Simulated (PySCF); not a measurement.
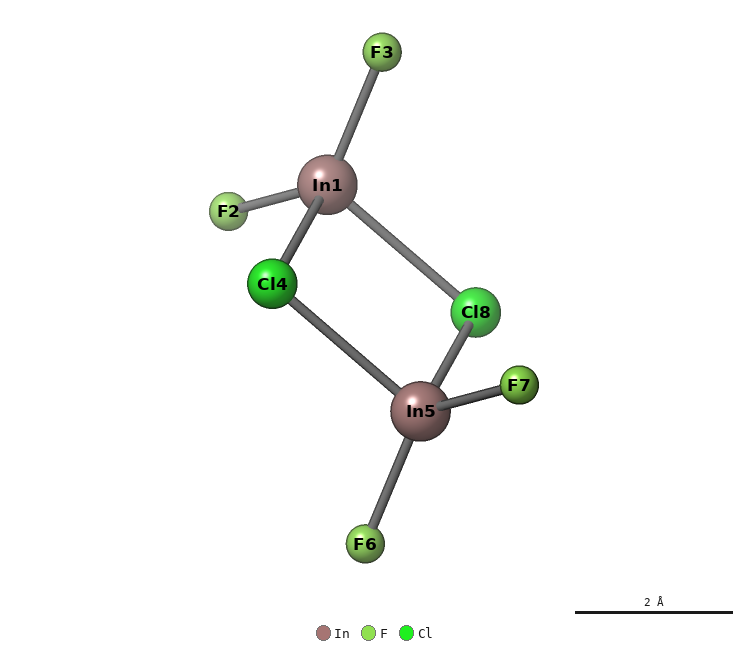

Orthographic view. Distant atoms are faded towards the background colour. Computed geometry: PBE0-D3(BJ)/def2-SVP optimisation. No frequency run is at hand to confirm it as a minimum.

Give the geometry as a Z-matrix, atoms in numerical order, with these reference atoms: 2 to 1; 3 to 1, 2; 4 to 1, 3, 2; 5 to 4, 1, 3; 6 to 5, 4, 1; 7 to 5, 6, 4; 8 to 5, 6, 7.

```
In 
F    1   1.935
F    1   1.935   2   128.6
Cl   1   2.515   3   106.4   2  -132.7
In   4   2.518   1    91.1   3  -110.0
F    5   1.935   4   109.3   1  -106.8
F    5   1.935   6   128.8   4   132.6
Cl   5   2.513   6   106.3   7   132.7
```

Timing: the PBE0-D3(BJ)/def2-SVP geometry optimisation behind this (8 atoms in its input) took 6.2 min of wall time on one thread of Arm Neoverse V1, with a peak memory of 0.62 GiB. The host was shared with other jobs.
